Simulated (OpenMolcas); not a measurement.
## SiN$_{2}$H$_{5}$: energy and gradient calculation (part 1 of 2)

- system: SiN$_{2}$H$_{5}$, multiplicity 2, SMILES N[SiH]N
- method: HF/STO-3G, UHF (OpenMolcas 26.06)

The geometry comes from this level: PBE0-D4/def2-TZVP.

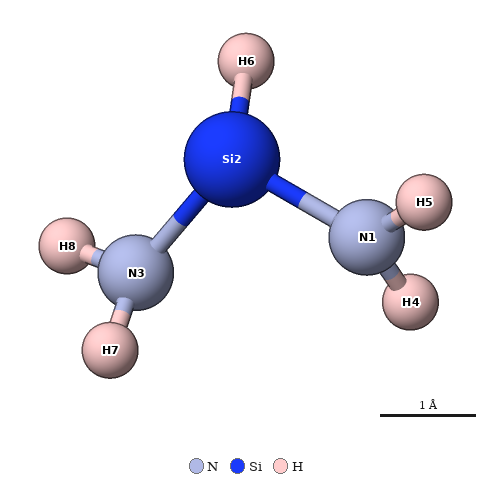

Fig. 1: The structure as given in the input (ball-and-stick view, seen at a tilt; atoms are numbered from 1 in the order of the input).

Input:
```
>>> EXPORT MOLCAS_PRINT=2

&GATEWAY
  BasLib = $CurrDir
  Coord
  8
  angstrom
  N       -1.027000       0.622100      -0.768300
  Si       0.527700       0.579900      -0.050700
  N        0.789500      -1.052600       0.425100
  H       -1.817900       0.144500      -0.364600
  H       -1.296600       1.349400      -1.406800
  H        0.716400       1.354100       1.225100
  H        0.730800      -1.794000      -0.255200
  H        1.468900      -1.260500       1.139500
  Basis = STO-3G
  Group = NoSym

&SEWARD

&SCF
  UHF
  Spin = 2
  Thresholds = 1e-10 1e-07 1e-07 1e-05
  PrOrbitals = 1 1

&ALASKA
```

Command:
```bash
export MOLCAS_MEM=1860
pymolcas job.inp > job.log
```

What the program printed:
```
--- Start Module: gateway ---

                                              &GATEWAY

                       available to each process: 1.9 GB of memory, 1 thread

 Basis Set     1 Label: N.STO-3G
 Basis set is read from library:.
 basistype.tbl is not found

 Basis Set     2 Label: SI.STO-3G
 Basis set is read from library:.
 basistype.tbl is not found

 Basis Set     3 Label: N.STO-3G
 Basis set is read from library:.
 basistype.tbl is not found

 Basis Set     4 Label: H.STO-3G
 Basis set is read from library:.
 basistype.tbl is not found

++    Symmetry information:
      ---------------------

                    Character Table for C1

                             E
                    a        1  x, y, xy, Rz, z, xz, Ry, yz, Rx, I
--

++    Basis set information:
      ----------------------

      Basis set label: N.STO-3G.........

      Electronic valence basis set:
      ------------------
      Associated Effective Charge   7.000000 au
      Associated Actual Charge      7.000000 au
      Nuclear Model: Point charge

      Shell  nPrim  nBasis  Cartesian Spherical Contaminant
         s       6       2        X
         p       3       1        X

      Basis set label: SI.STO-3G.........

      Electronic valence basis set:
      ------------------
      Associated Effective Charge  14.000000 au
      Associated Actual Charge     14.000000 au
      Nuclear Model: Point charge

      Shell  nPrim  nBasis  Cartesian Spherical Contaminant
         s       9       3        X
         p       6       2        X

      Basis set label: N.STO-3G.........

      Electronic valence basis set:
      ------------------
      Associated Effective Charge   7.000000 au
      Associated Actual Charge      7.000000 au
      Nuclear Model: Point charge

      Shell  nPrim  nBasis  Cartesian Spherical Contaminant
         s       6       2        X
         p       3       1        X

      Basis set label: H.STO-3G.........

      Electronic valence basis set:
      ------------------
      Associated Effective Charge   1.000000 au
      Associated Actual Charge      1.000000 au
      Nuclear Model: Point charge

      Shell  nPrim  nBasis  Cartesian Spherical Contaminant
         s       3       1        X
--

++    Molecular structure info:
      -------------------------

                    ************************************************
                    **** Cartesian Coordinates / bohr, angstrom ****
                    ************************************************

     Center  Label                x              y              z                     x              y              z
        1      N1              -1.940749       1.175599      -1.451877             -1.027000       0.622100      -0.768300
        2      SI2              0.997208       1.095852      -0.095809              0.527700       0.579900      -0.050700
        3      N3               1.491939      -1.989126       0.803323              0.789500      -1.052600       0.425100
        4      H4              -3.435333       0.273065      -0.688994             -1.817900       0.144500      -0.364600
        5      H5              -2.450219       2.549996      -2.658467             -1.296600       1.349400      -1.406800
        6      H6               1.353800       2.558878       2.315103              0.716400       1.354100       1.225100
        7      H7               1.381012      -3.390169      -0.482258              0.730800      -1.794000      -0.255200
        8      H8               2.775819      -2.382000       2.153343              1.468900      -1.260500       1.139500

                    ***************************************
                    *    InterNuclear Distances / bohr    *
                    ***************************************

               1 N1            2 SI2           3 N3            4 H4            5 H5            6 H6
    1 N1       0.000000
    2 SI2      3.236800        0.000000
    3 N3       5.185050        3.251197        0.000000
    4 H4       1.905345        4.547117        5.623391        0.000000
    5 H5       1.898523        4.535031        6.937451        3.167600        0.000000
    6 H6       5.192076        2.842552        4.794674        6.097978        6.261552        0.000000
    7 H7       5.728917        4.518963        1.904716        6.054684        7.395930        6.573974
    8 H8       6.920991        4.507504        1.904010        7.328483        8.648096        5.143985

               7 H7            8 H8
    7 H7       0.000000
    8 H8       3.147743        0.000000

                    *******************************************
                    *    InterNuclear Distances / angstrom    *
                    *******************************************

               1 N1            2 SI2           3 N3            4 H4            5 H5            6 H6
    1 N1       0.000000
    2 SI2      1.712841        0.000000
    3 N3       2.743810        1.720460        0.000000
    4 H4       1.008265        2.406231        2.975770        0.000000
    5 H5       1.004655        2.399835        3.671141        1.676222        0.000000
    6 H6       2.747528        1.504214        2.537232        3.226911        3.313471        0.000000
    7 H7       3.031612        2.391332        1.007932        3.204001        3.913757        3.478797
    8 H8       3.662431        2.385268        1.007558        3.878066        4.576375        2.722079

               7 H7            8 H8
    7 H7       0.000000
    8 H8       1.665714        0.000000

                    **************************************
                    *    Valence Bond Angles / degree    *
                    **************************************
                          Atom centers                 Phi
                      4 H4       1 N1       5 H5       112.76
                      7 H7       3 N3       8 H8       111.47
--

            Nuclear Potential Energy            111.02871088 au

--- Stop Module: gateway /rc=_RC_ALL_IS_WELL_ ---

--- Start Module: seward ---

                                              &SEWARD

                       available to each process: 1.9 GB of memory, 1 thread

               SEWARD will generate:
                  Multipole Moment integrals up to order  2
                  Kinetic Energy integrals
                  Nuclear Attraction integrals (point charge)
                  One-Electron Hamiltonian integrals
                  Velocity integrals
                  Orbital angular momentum around (  0.3480   0.3093  -0.1822 )
                  Velocity quadrupole around (  0.3480   0.3093  -0.1822 )
                  Two-Electron Repulsion integrals

                   Integrals are discarded if absolute value <: 1.00E-14
                   Integral cutoff threshold is set to       <: 1.00E-16

            Nuclear Potential Energy            111.02871088 au

      Basis set specifications :
      Symmetry species         a
      Basis functions           24

--- Stop Module: seward /rc=_RC_ALL_IS_WELL_ ---

--- Start Module: scf ---

                                                &SCF

                       available to each process: 1.9 GB of memory, 1 thread

++    Input section:
      --------------

      Header of the integral files:

      Cartesian coordinates in angstrom:
      -----------------------------------------------------
      No.  Label        X            Y            Z
      -----------------------------------------------------
       1   N1        -1.02700000   0.62210000  -0.76830000
       2   SI2        0.52770000   0.57990000  -0.05070000
       3   N3         0.78950000  -1.05260000   0.42510000
       4   H4        -1.81790000   0.14450000  -0.36460000
       5   H5        -1.29660000   1.34940000  -1.40680000
       6   H6         0.71640000   1.35410000   1.22510000
       7   H7         0.73080000  -1.79400000  -0.25520000
       8   H8         1.46890000  -1.26050000   1.13950000
      -----------------------------------------------------
      Nuclear repulsion energy =  111.02871088
--

++    Orbital specifications:
      -----------------------

      Symmetry species               1
                                     a
      Frozen orbitals                0
      Occupied orbitals alpha       17
      Occupied orbitals beta        16
      Secondary orbitals alpha       7
      Secondary orbitals beta        8
      Deleted orbitals               0
      Total number of orbitals      24
      Number of basis functions     24
--

      Molecular charge                           0.000

++    Optimization specifications:
      ----------------------------

      SCF Algorithm: Conventional USCF
      D(i)-D(i-1) density differences are used
      Number of density matrices in core                 5
      Maximum number of NDDO SCF iterations            400
      Maximum number of HF SCF iterations              400
      Threshold for SCF energy change             1.00E-10
      Threshold for density matrix                1.00E-07
      Threshold for Fock matrix                   1.00E-07
      Threshold for linear dependence             1.00E-09
      Threshold at which DIIS is turned on        1.50E-01
      Maximum depth in the DIIS procedure                5
      Maximum depth in the BFGS Hessian update          30
      Threshold at which QNR/C2DIIS is turned on  7.50E-02
      Threshold for Norm(delta) (QNR/C2DIIS)      1.00E-05
      All orbitals punched on: UHFORB
--

      Input vectors read from INPORB
      Orbital file label: *Guess orbitals

++ Convergence information
                               UHF SCF        iterations: Energy and convergence statistics
```

Run time: the OpenMolcas run behind this (8 atoms in its input) took 2.1 s on one thread of Arm Neoverse V1. The host was shared, so the time is rough.
